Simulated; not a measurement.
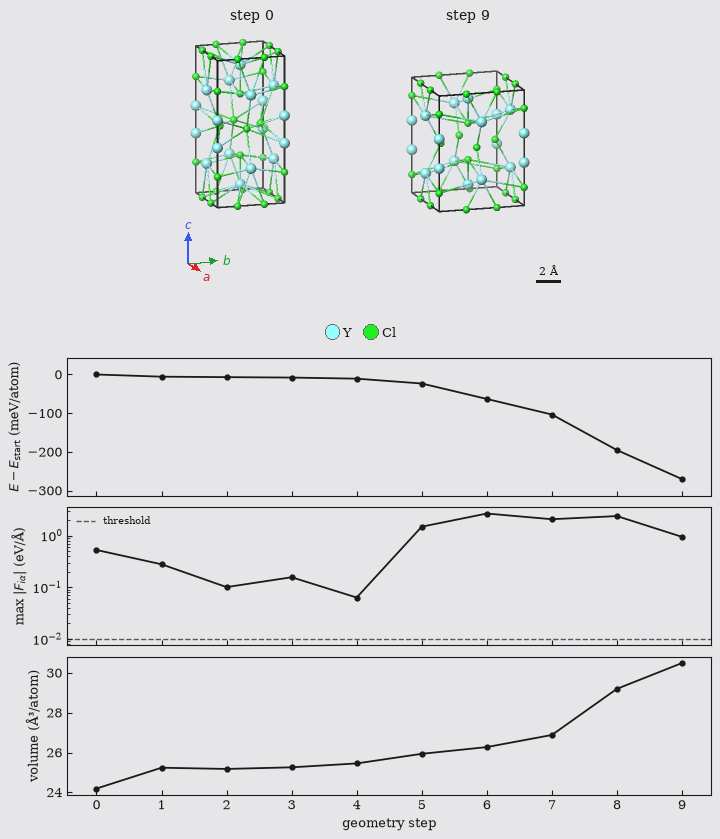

First and last geometry of a relaxation of a crystal of Y2Cl3 (built on the K2Ga3-139 type type), with the history of the run. Style: ball-and-stick. Shown: the conventional cell (2 times the calculation's cell), slightly off an axis. Lengths and directions refer to the drawn axes.

Computed with DFT, r2SCAN+rVV10, plane waves, PAW. (plane-wave cutoff 500 eV; k-point mesh 6 × 6 × 6; occupations fermi dirac; smearing width 0.03 eV; no spin polarisation; cell and atoms relaxed; force threshold 0.01 eV/Å; at most 120 steps)

> Read the history and describe the run.

The run was cut off at its time limit before the relaxation converged, so the last structure is only a point on the way. The largest moves relative to the cell, 0.52 Å, are those of Cl atoms. By element the largest moves are Cl 0.52 Å, Y 0.34 Å. The volume changes by +26.1 %, with a = b 6.093 → 7.713 Å (+26.6 %), c 13.030 → 10.250 Å (−21.3 %). Near-neighbour distances that change, for instance: Cl–Cl 2.592 → 3.491 Å, Cl–Y 3.094 → 3.971 Å, Cl–Y 3.499 → 4.301 Å, Cl–Y 3.476 → 2.914 Å. Bond angles that change, for instance: Y–Cl–Y 139.1° → 123.1°, Cl–Y–Cl 151.4° → 140.6°. The space group stays I4/mmm (No. 139). The energy falls by 270 meV per atom in 9 geometry steps. Largest force component: 0.53 eV/Å at the start, 0.94 eV/Å at the end. Pressure: 1.68 GPa at the start and 1.96 GPa at the end. The run took 7.7 min on 4 threads of Intel(R) Xeon(R) Processor @ 2.50GHz (Skylake/Cascade Lake), with other jobs on the host, peak memory 2 GiB.

| step | E − E(0), meV/atom | largest force component, eV/Å | pressure, GPa | volume, Å³/atom |
| --- | --- | --- | --- | --- |
| 0 | 0.00 | 0.5259 | 1.68 | 24.190 |
| 1 | -5.66 | 0.2783 | 0.01 | 25.236 |
| 2 | -6.88 | 0.1008 | 0.00 | 25.175 |
| 3 | -7.95 | 0.1563 | -0.03 | 25.256 |
| 4 | -10.79 | 0.0634 | 0.37 | 25.452 |
| 5 | -23.31 | 1.4804 | 1.22 | 25.934 |
| 6 | -63.23 | 2.6588 | 3.05 | 26.272 |
| 7 | -103.50 | 2.0639 | 4.92 | 26.880 |
| 8 | -195.41 | 2.3754 | 1.12 | 29.197 |
| 9 | -270.39 | 0.9423 | 1.96 | 30.492 |
